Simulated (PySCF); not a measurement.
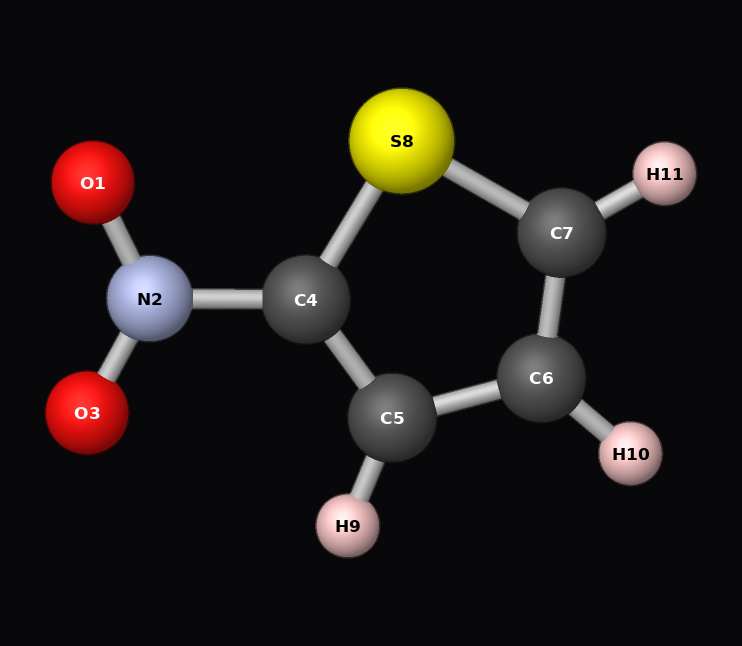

The geometry was computed by an optimisation with PBE0-D3(BJ)/def2-SVP. No frequency run is at hand to confirm it as a minimum. Level of theory: GIAO PBE0/6-31G* NMR shielding, non-relativistic, gas phase (PySCF 2.14.0). Principal shieldings σ11 ≤ σ22 ≤ σ33, span Ω = σ33 − σ11, skew κ = 3(σiso − σ22)/Ω.

Give the shielding tensors of the S atoms.

```csv
atom,σ11,σ22,σ33,σiso,Ω,κ
S8,221.7,343.4,475.1,346.7,253.3,0.04
```

Shieldings and span in ppm.

The PBE0/6-31G* NMR shielding run behind this (11 atoms in its input) took 12 s of wall time on one thread of Arm Neoverse V1, with a peak memory of 0.72 GiB. The host was shared with other jobs.
